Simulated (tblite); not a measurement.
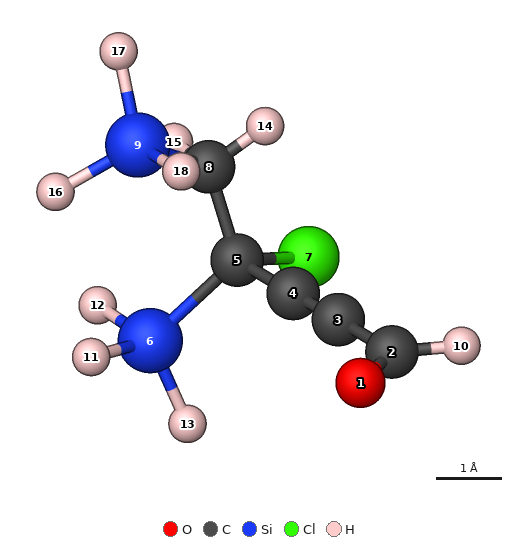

Fig. 1: The structure as given in the input (ball-and-stick view, seen at a tilt; atoms are numbered from 1 in the order of the input).

**Geometry relaxation of C5H9ClOSi2 (part 1 of 3)**

The run: geometry relaxation of C5H9ClOSi2. Method and program: GFN2-xTB geometry optimisation, gas phase (tblite 0.8.0).

It belongs to a series of runs on one base structure; here: constitutional isomer.

## Input
```
{"job": {"kind": "relax", "xc": "GFN2-xTB", "basis": "xTB"}, "charge": 0, "multiplicity": 1}
O      3.971900    -1.295400    -0.562600
C      3.570600    -0.129600    -0.606600
C      2.176100     0.167300    -0.548800
C      0.990100     0.428300    -0.526800
C     -0.458700     0.727700    -0.466800
Si    -1.468800    -0.301700    -1.722900
Cl    -0.572000     2.438700    -1.134000
C     -0.981200     0.785600     0.980500
Si    -0.942700    -0.792700     2.003900
H      4.248400     0.730700    -0.659100
H     -1.367400    -1.749900    -1.395000
H     -2.907400     0.066800    -1.653500
H     -0.983700    -0.112800    -3.105200
H     -0.411600     1.526200     1.543200
H     -2.031800     1.140000     0.979200
H     -1.797200    -1.823200     1.374600
H     -1.484000    -0.504900     3.360000
H      0.440700    -1.294600     2.128200
```

The first line tells a small driver script what to run in tblite; the rest is the geometry in Å.

Launch command:
```bash
OMP_NUM_THREADS=1 python <driver script> task.json out
```

## Log
```
step      E/eV     max force
  0    -742.16426    2.319
  1    -742.24201    2.530
  2    -742.29885    0.600
  3    -742.30920    0.943
  4    -742.32910    0.342
  5    -742.34052    0.222
  6    -742.35012    0.246
  7    -742.35731    0.228
  8    -742.36481    0.231
  9    -742.36979    0.173
 10    -742.37298    0.102
 11    -742.37496    0.113
 12    -742.37671    0.116
 13    -742.37846    0.116
 14    -742.37998    0.092
 15    -742.38094    0.078
 16    -742.38157    0.068
 17    -742.38221    0.068
 18    -742.38297    0.065
 19    -742.38380    0.075
 20    -742.38462    0.088
 21    -742.38547    0.085
 22    -742.38639    0.087
 23    -742.38731    0.088
 24    -742.38808    0.067
 25    -742.38874    0.079
 26    -742.38944    0.079
 27    -742.39031    0.097
 28    -742.39141    0.131
 29    -742.39265    0.130
 30    -742.39381    0.091
 31    -742.39469    0.065
 32    -742.39544    0.061
 33    -742.39622    0.096
 34    -742.39711    0.112
 35    -742.39818    0.102
 36    -742.39926    0.152
 37    -742.40011    0.071
 38    -742.40093    0.120
 39    -742.40172    0.094
 40    -742.40272    0.079
 41    -742.40365    0.073
 42    -742.40468    0.082
 43    -742.40515    0.166
 44    -742.40627    0.106
 45    -742.40720    0.092
 46    -742.40951    0.124
 47    -742.40995    0.075
 48    -742.41061    0.052
 49    -742.41180    0.094
 50    -742.41235    0.075
 51    -742.41323    0.053
 52    -742.41376    0.053
 53    -742.41420    0.050
 54    -742.41452    0.053
 55    -742.41477    0.061
 56    -742.41500    0.042
 57    -742.41518    0.050
 58    -742.41533    0.028
 59    -742.41548    0.030
 60    -742.41564    0.026
 61    -742.41576    0.019
 62    -742.41582    0.017
 63    -742.41586    0.022
 64    -742.41591    0.018
 65    -742.41596    0.030
 66    -742.41602    0.025
 67    -742.41607    0.020
 68    -742.41611    0.016
 69    -742.41615    0.015
 70    -742.41618    0.013
 71    -742.41620    0.012
 72    -742.41622    0.016
 73    -742.41624    0.013
 74    -742.41626    0.009
```

## Trajectory as extended XYZ (Å, eV, eV/Å), 27 of the 75 frames kept, from step=0 to step=74
```
18
Properties=species:S:1:pos:R:3:forces:R:3 step=0 energy=-742.16426
O     3.9719   -1.2954   -0.5626   -0.3070   1.9340  -0.1060
C     3.5706   -0.1296   -0.6066   -0.0250  -2.3070   0.2350
C     2.1761    0.1673   -0.5488   -0.5050   0.5600  -0.1080
C     0.9901    0.4283   -0.5268   -0.8950  -0.1720   0.2870
C    -0.4587    0.7277   -0.4668    1.3930   0.1760   0.5640
Si   -1.4688   -0.3017   -1.7229   -0.5610  -0.7350  -0.4650
Cl   -0.5720    2.4387   -1.1340   -0.0840   0.0250  -0.1020
C    -0.9812    0.7856    0.9805   -0.3090   0.2770  -0.4710
Si   -0.9427   -0.7927    2.0039    0.0860  -0.9330   0.4130
H     4.2484    0.7307   -0.6591    0.0260   0.0750  -0.0620
H    -1.3674   -1.7499   -1.3950    0.0850   0.4330   0.0180
H    -2.9074    0.0668   -1.6535    0.4760   0.0780   0.1040
H    -0.9837   -0.1128   -3.1052    0.0220   0.1200   0.3800
H    -0.4116    1.5262    1.5432    0.0720   0.1780  -0.1220
H    -2.0318    1.1400    0.9792    0.4910  -0.0570  -0.2300
H    -1.7972   -1.8232    1.3746    0.1380   0.2040   0.0950
H    -1.4840   -0.5049    3.3600    0.1490   0.0200  -0.3930
H     0.4407   -1.2946    2.1282   -0.2510   0.1260  -0.0370
18
Properties=species:S:1:pos:R:3:forces:R:3 step=3 energy=-742.30920
O     3.9792   -1.2804   -0.5641   -0.1270   0.4000   0.0070
C     3.5501   -0.1492   -0.6007    0.0830  -0.3410   0.0300
C     2.1638    0.1860   -0.5531   -0.8900   0.3110  -0.0120
C     0.9663    0.4185   -0.5132    0.8010  -0.3610   0.1770
C    -0.4282    0.7315   -0.4536   -0.3020  -0.0280  -0.0370
Si   -1.4820   -0.3216   -1.7335    0.0900   0.0230   0.0840
Cl   -0.5750    2.4402   -1.1392   -0.0350   0.0100  -0.0940
C    -0.9812    0.7875    0.9722    0.1160  -0.1420   0.0870
Si   -0.9399   -0.8181    2.0135    0.0370  -0.0160  -0.0730
H     4.2406    0.7263   -0.6611   -0.2790  -0.1190  -0.0240
H    -1.3633   -1.7374   -1.3929    0.0870  -0.0160   0.0900
H    -2.8906    0.0716   -1.6483    0.1310   0.1340   0.1140
H    -0.9818   -0.1072   -3.0913    0.0770   0.1110   0.1320
H    -0.4108    1.5318    1.5371    0.0040   0.0570  -0.0850
H    -2.0179    1.1400    0.9667    0.1410   0.0110  -0.2470
H    -1.7937   -1.8183    1.3771   -0.0300  -0.0430  -0.0210
H    -1.4784   -0.5039    3.3456    0.0480   0.0300  -0.1260
H     0.4343   -1.2912    2.1271    0.0460  -0.0210  -0.0020
18
Properties=species:S:1:pos:R:3:forces:R:3 step=6 energy=-742.35012
O     3.9763   -1.2694   -0.5616   -0.1290  -0.2030   0.0530
C     3.5293   -0.1535   -0.5968   -0.0940   0.1150  -0.0340
C     2.1476    0.2056   -0.5577    0.0400  -0.1760   0.0540
C     0.9539    0.3933   -0.4862   -0.1520   0.0150  -0.0560
C    -0.4390    0.7258   -0.4535    0.1040  -0.0330   0.0610
Si   -1.4738   -0.3239   -1.7243    0.0370  -0.0020   0.0610
Cl   -0.5792    2.4371   -1.1509    0.0060  -0.1320  -0.0070
C    -0.9699    0.7769    0.9747   -0.0230   0.1310  -0.1120
Si   -0.9342   -0.8282    2.0059    0.0310   0.0160  -0.0890
H     4.2048    0.7161   -0.6651   -0.0050   0.2390  -0.0360
H    -1.3505   -1.7370   -1.3801    0.0670  -0.0440   0.0710
H    -2.8703    0.0910   -1.6315    0.0160   0.1080   0.1000
H    -0.9700   -0.0906   -3.0716    0.1030   0.0850   0.0260
H    -0.4089    1.5396    1.5250    0.0390  -0.0350  -0.0290
H    -1.9967    1.1401    0.9338   -0.1000  -0.0060  -0.0210
H    -1.7967   -1.8232    1.3747   -0.0180  -0.0570  -0.0350
H    -1.4714   -0.4992    3.3272    0.0010   0.0350   0.0040
H     0.4398   -1.2941    2.1265    0.0780  -0.0550  -0.0120
18
Properties=species:S:1:pos:R:3:forces:R:3 step=9 energy=-742.36979
O     3.9516   -1.2731   -0.5529   -0.0100   0.0390   0.0240
C     3.5132   -0.1519   -0.5983   -0.0050   0.0270   0.0130
C     2.1341    0.1959   -0.5530    0.0250  -0.0940   0.0350
C     0.9405    0.3763   -0.4768    0.0850   0.0310  -0.0930
C    -0.4395    0.7183   -0.4493    0.0070   0.0280  -0.0250
Si   -1.4636   -0.3256   -1.7112   -0.0860  -0.1020  -0.0840
Cl   -0.5807    2.4181   -1.1611    0.0270  -0.0290  -0.0540
C    -0.9696    0.7826    0.9666   -0.0520  -0.0330   0.0680
Si   -0.9263   -0.8308    1.9891    0.0030  -0.0300   0.0370
H     4.1764    0.7357   -0.6730   -0.0210  -0.0370  -0.0390
H    -1.3326   -1.7426   -1.3619    0.0260   0.0620   0.0110
H    -2.8538    0.1187   -1.6059    0.0630   0.0320   0.0680
H    -0.9478   -0.0681   -3.0535    0.0540   0.0250   0.0770
H    -0.4021    1.5416    1.5142   -0.0190  -0.0060   0.0060
H    -1.9957    1.1395    0.9099   -0.1440   0.0410   0.0860
H    -1.7998   -1.8334    1.3683    0.0770   0.0440   0.0050
H    -1.4657   -0.4917    3.3135    0.0390  -0.0030  -0.0800
H     0.4527   -1.3032    2.1235   -0.0710   0.0040  -0.0530
18
Properties=species:S:1:pos:R:3:forces:R:3 step=11 energy=-742.37496
O     3.9441   -1.2734   -0.5488    0.0930   0.0620   0.0160
C     3.5104   -0.1500   -0.5984    0.0390  -0.0710   0.0230
C     2.1327    0.1856   -0.5489   -0.0360   0.0290   0.0060
C     0.9409    0.3757   -0.4819   -0.0100   0.0290  -0.0190
C    -0.4386    0.7175   -0.4494   -0.0870  -0.0240  -0.0300
Si   -1.4655   -0.3309   -1.7122    0.0070   0.0190   0.0040
Cl   -0.5791    2.4107   -1.1666    0.0180   0.0160  -0.0600
C    -0.9744    0.7840    0.9670   -0.0520  -0.0280   0.0080
Si   -0.9242   -0.8320    1.9863   -0.0060   0.0170  -0.0010
H     4.1699    0.7408   -0.6776   -0.0160  -0.0840  -0.0380
H    -1.3266   -1.7414   -1.3566    0.0140  -0.0090   0.0080
H    -2.8472    0.1277   -1.5952    0.0090   0.0200   0.0480
H    -0.9384   -0.0610   -3.0454    0.0440   0.0090   0.0280
H    -0.4015    1.5410    1.5124   -0.0600  -0.0040   0.0110
H    -2.0050    1.1414    0.9111    0.0090   0.0030   0.0780
H    -1.7960   -1.8338    1.3666    0.0520   0.0160  -0.0100
H    -1.4624   -0.4898    3.3067    0.0180   0.0000  -0.0190
H     0.4523   -1.3058    2.1193   -0.0360  -0.0020  -0.0520
18
Properties=species:S:1:pos:R:3:forces:R:3 step=14 energy=-742.37998
O     3.9523   -1.2710   -0.5416    0.0670  -0.0520   0.0360
C     3.5074   -0.1536   -0.5955   -0.0340  -0.0080  -0.0110
C     2.1273    0.1795   -0.5444   -0.0080  -0.0050   0.0000
C     0.9363    0.3781   -0.4874   -0.0600  -0.0070   0.0530
C    -0.4466    0.7150   -0.4515    0.0240   0.0420   0.0310
Si   -1.4665   -0.3342   -1.7120    0.0250   0.0350   0.0390
Cl   -0.5758    2.4054   -1.1807   -0.0190   0.0090  -0.0220
C    -0.9834    0.7830    0.9666    0.0210   0.0460  -0.0510
Si   -0.9227   -0.8311    1.9824   -0.0040   0.0280  -0.0330
H     4.1615    0.7358   -0.6880    0.0190   0.0170  -0.0330
H    -1.3186   -1.7414   -1.3501   -0.0070  -0.0270  -0.0090
H    -2.8395    0.1396   -1.5777   -0.0370  -0.0040   0.0090
H    -0.9225   -0.0525   -3.0338    0.0230  -0.0100  -0.0250
H    -0.4100    1.5397    1.5116   -0.0360   0.0030   0.0100
H    -2.0134    1.1436    0.9218    0.0110  -0.0210   0.0180
H    -1.7859   -1.8332    1.3625   -0.0170  -0.0450  -0.0400
H    -1.4570   -0.4875    3.2986   -0.0140   0.0100   0.0660
H     0.4485   -1.3090    2.1076    0.0470  -0.0130  -0.0370
18
Properties=species:S:1:pos:R:3:forces:R:3 step=17 energy=-742.38221
O     3.9610   -1.2715   -0.5340   -0.0330   0.0250   0.0340
C     3.5049   -0.1580   -0.5954    0.0230  -0.0050  -0.0050
C     2.1232    0.1755   -0.5424    0.0140  -0.0500   0.0010
C     0.9322    0.3775   -0.4833    0.0560  -0.0100   0.0370
C    -0.4485    0.7192   -0.4504    0.0210   0.0290  -0.0050
Si   -1.4648   -0.3324   -1.7086   -0.0100  -0.0050  -0.0120
Cl   -0.5768    2.4048   -1.1898   -0.0170   0.0180  -0.0070
C    -0.9859    0.7863    0.9636   -0.0060   0.0020   0.0490
Si   -0.9225   -0.8289    1.9783    0.0000  -0.0310   0.0190
H     4.1581    0.7339   -0.6968   -0.0320  -0.0060  -0.0320
H    -1.3162   -1.7431   -1.3488   -0.0150   0.0300  -0.0210
H    -2.8393    0.1439   -1.5690    0.0100  -0.0260  -0.0090
H    -0.9134   -0.0502   -3.0302   -0.0100  -0.0210   0.0190
H    -0.4171    1.5411    1.5129    0.0080   0.0450   0.0240
H    -2.0165    1.1424    0.9278   -0.0270  -0.0040  -0.0260
H    -1.7828   -1.8372    1.3565    0.0070   0.0060  -0.0090
H    -1.4554   -0.4858    3.3006    0.0180  -0.0130  -0.0210
H     0.4509   -1.3112    2.0976   -0.0070   0.0150  -0.0340
18
Properties=species:S:1:pos:R:3:forces:R:3 step=20 energy=-742.38462
O     3.9682   -1.2719   -0.5177   -0.0010   0.0010   0.0270
C     3.5044   -0.1629   -0.5961    0.0120  -0.0250   0.0230
C     2.1217    0.1614   -0.5398   -0.0130   0.0020   0.0030
C     0.9335    0.3767   -0.4712    0.0060   0.0530  -0.0200
C    -0.4457    0.7288   -0.4476   -0.0270  -0.0730   0.0400
Si   -1.4633   -0.3293   -1.7052    0.0220   0.0240   0.0150
Cl   -0.5810    2.4073   -1.2011    0.0180  -0.0110   0.0370
C    -0.9892    0.7928    0.9667   -0.0120  -0.0090   0.0240
Si   -0.9223   -0.8304    1.9752    0.0100   0.0110  -0.0160
H     4.1497    0.7322   -0.7142   -0.0250  -0.0030  -0.0420
H    -1.3167   -1.7407   -1.3514   -0.0100   0.0130  -0.0040
H    -2.8387    0.1435   -1.5612    0.0170  -0.0190  -0.0190
H    -0.9046   -0.0522   -3.0242   -0.0210  -0.0100   0.0070
H    -0.4254    1.5504    1.5191   -0.0190   0.0140   0.0080
H    -2.0243    1.1396    0.9304    0.0210   0.0050  -0.0360
H    -1.7783   -1.8414    1.3470    0.0170   0.0420   0.0180
H    -1.4506   -0.4864    3.3008    0.0280  -0.0350  -0.0490
H     0.4539   -1.3112    2.0789   -0.0230   0.0200  -0.0160
18
Properties=species:S:1:pos:R:3:forces:R:3 step=23 energy=-742.38731
O     3.9766   -1.2732   -0.4935    0.0300  -0.0180   0.0360
C     3.5033   -0.1708   -0.5935   -0.0460   0.0080  -0.0040
C     2.1186    0.1453   -0.5359   -0.0030   0.0270   0.0180
C     0.9353    0.3837   -0.4601   -0.0360   0.0150  -0.0250
C    -0.4453    0.7298   -0.4377    0.0230   0.0190   0.0190
Si   -1.4586   -0.3234   -1.6989    0.0120  -0.0150   0.0150
Cl   -0.5829    2.4072   -1.2071    0.0180  -0.0450   0.0740
C    -0.9941    0.7989    0.9738    0.0090   0.0190  -0.0460
Si   -0.9200   -0.8304    1.9686    0.0180   0.0420  -0.0360
H     4.1352    0.7294   -0.7419    0.0070  -0.0160  -0.0340
H    -1.3187   -1.7358   -1.3547    0.0020  -0.0300   0.0190
H    -2.8348    0.1405   -1.5550   -0.0140   0.0100  -0.0190
H    -0.8974   -0.0552   -3.0160   -0.0040   0.0180  -0.0310
H    -0.4383    1.5633    1.5271   -0.0330  -0.0270  -0.0080
H    -2.0307    1.1377    0.9268    0.0040   0.0130  -0.0090
H    -1.7711   -1.8397    1.3387   -0.0280   0.0070  -0.0060
H    -1.4405   -0.4931    3.2935   -0.0030  -0.0260   0.0370
H     0.4546   -1.3080    2.0545    0.0460  -0.0010   0.0020
18
Properties=species:S:1:pos:R:3:forces:R:3 step=26 energy=-742.38944
O     3.9842   -1.2735   -0.4709   -0.0340   0.0430   0.0320
C     3.4998   -0.1771   -0.5920    0.0310  -0.0070  -0.0080
C     2.1157    0.1377   -0.5307    0.0130   0.0030   0.0150
C     0.9356    0.3904   -0.4555    0.0260  -0.0520   0.0050
C    -0.4435    0.7322   -0.4300   -0.0110   0.0330  -0.0710
Si   -1.4538   -0.3211   -1.6936   -0.0220  -0.0400  -0.0370
Cl   -0.5819    2.4032   -1.1998    0.0000   0.0520   0.0150
C    -0.9976    0.8046    0.9750   -0.0240  -0.0180   0.0080
Si   -0.9157   -0.8261    1.9608    0.0080  -0.0370   0.0410
H     4.1253    0.7239   -0.7669    0.0030  -0.0290  -0.0310
H    -1.3206   -1.7360   -1.3549    0.0130  -0.0170   0.0250
H    -2.8335    0.1382   -1.5553    0.0150   0.0150  -0.0120
H    -0.8950   -0.0559   -3.0143   -0.0070   0.0210   0.0090
H    -0.4511    1.5704    1.5325    0.0060   0.0070   0.0020
H    -2.0345    1.1385    0.9214   -0.0300   0.0140  -0.0020
H    -1.7698   -1.8357    1.3328   -0.0150   0.0210  -0.0050
H    -1.4329   -0.5029    3.2920    0.0110  -0.0220   0.0130
H     0.4606   -1.3045    2.0377    0.0190   0.0130   0.0000
18
Properties=species:S:1:pos:R:3:forces:R:3 step=28 energy=-742.39141
O     3.9904   -1.2717   -0.4440   -0.0530   0.0280   0.0270
C     3.4969   -0.1825   -0.5913    0.0660  -0.0190   0.0180
C     2.1141    0.1309   -0.5234    0.0000   0.0000   0.0010
C     0.9356    0.3913   -0.4506    0.0080  -0.0440   0.0090
C    -0.4421    0.7388   -0.4291   -0.0490  -0.0520  -0.0230
Si   -1.4512   -0.3237   -1.6915   -0.0090  -0.0020  -0.0240
Cl   -0.5806    2.4038   -1.1915    0.0000   0.1250  -0.0390
C    -1.0034    0.8090    0.9750   -0.0260  -0.0360   0.0250
Si   -0.9104   -0.8249    1.9561   -0.0070  -0.0430   0.0440
H     4.1160    0.7154   -0.7960    0.0200   0.0020  -0.0440
H    -1.3203   -1.7389   -1.3514    0.0190   0.0010   0.0200
H    -2.8306    0.1390   -1.5554    0.0210   0.0080  -0.0120
H    -0.8916   -0.0530   -3.0115   -0.0100   0.0100   0.0180
H    -0.4645    1.5771    1.5374    0.0170   0.0030  -0.0180
H    -2.0418    1.1407    0.9170   -0.0050  -0.0130   0.0000
H    -1.7702   -1.8302    1.3255    0.0060   0.0290   0.0070
H    -1.4244   -0.5146    3.2930    0.0260  -0.0200  -0.0090
H     0.4696   -1.3004    2.0203   -0.0220   0.0240   0.0020
18
Properties=species:S:1:pos:R:3:forces:R:3 step=31 energy=-742.39469
O     3.9981   -1.2675   -0.3906   -0.0190  -0.0180   0.0360
C     3.4954   -0.1915   -0.5874   -0.0330   0.0360   0.0100
C     2.1112    0.1199   -0.5105   -0.0060   0.0150  -0.0110
C     0.9337    0.3886   -0.4408   -0.0390   0.0070  -0.0090
C    -0.4444    0.7442   -0.4270    0.0090  -0.0260   0.0550
Si   -1.4473   -0.3281   -1.6897    0.0170   0.0440   0.0240
Cl   -0.5777    2.4193   -1.1808    0.0190   0.0080  -0.0210
C    -1.0156    0.8128    0.9769    0.0130  -0.0060  -0.0180
Si   -0.9019   -0.8263    1.9513   -0.0220   0.0290  -0.0190
H     4.1015    0.6984   -0.8560    0.0310  -0.0040  -0.0380
H    -1.3170   -1.7429   -1.3428    0.0210   0.0330   0.0010
H    -2.8232    0.1415   -1.5573   -0.0190   0.0000  -0.0110
H    -0.8864   -0.0467   -3.0050    0.0060  -0.0080  -0.0180
H    -0.4877    1.5881    1.5424    0.0220  -0.0380  -0.0480
H    -2.0549    1.1420    0.9091    0.0100  -0.0610   0.0180
H    -1.7703   -1.8171    1.3132   -0.0010  -0.0190   0.0050
H    -1.4051   -0.5387    3.2946    0.0190  -0.0030   0.0310
H     0.4827   -1.2896    1.9887   -0.0280   0.0100   0.0140
18
Properties=species:S:1:pos:R:3:forces:R:3 step=34 energy=-742.39711
O     3.9939   -1.2642   -0.3616   -0.0310   0.0480   0.0350
C     3.4937   -0.1909   -0.5842   -0.0110  -0.0160  -0.0230
C     2.1093    0.1220   -0.5069    0.0020   0.0390  -0.0150
C     0.9302    0.3858   -0.4392    0.0300   0.0160   0.0040
C    -0.4458    0.7428   -0.4229    0.0130   0.0710  -0.0620
Si   -1.4447   -0.3245   -1.6886   -0.0170   0.0140  -0.0260
Cl   -0.5723    2.4311   -1.1755    0.0210  -0.1080   0.0220
C    -1.0193    0.8104    0.9758    0.0080  -0.0010   0.0020
Si   -0.9020   -0.8250    1.9505   -0.0120  -0.0200   0.0180
H     4.1029    0.6879   -0.8878   -0.0190  -0.0420  -0.0060
H    -1.3118   -1.7395   -1.3377    0.0170   0.0520  -0.0080
H    -2.8229    0.1418   -1.5644   -0.0090  -0.0020  -0.0020
H    -0.8869   -0.0451   -3.0066    0.0100  -0.0110   0.0010
H    -0.4916    1.5861    1.5364    0.0280   0.0120   0.0150
H    -2.0590    1.1330    0.9078   -0.0260  -0.0260   0.0150
H    -1.7727   -1.8120    1.3107   -0.0050  -0.0320   0.0070
H    -1.3934   -0.5517    3.3016    0.0100   0.0130   0.0120
H     0.4838   -1.2817    1.9811   -0.0080  -0.0090   0.0110
```

The GFN2-xTB geometry optimisation behind this (18 atoms in its input) took 2.6 s (wall time) on one thread of Intel Xeon at 2.5 GHz, with a peak memory of 0.18 GiB. The host was shared, so the time is rough.
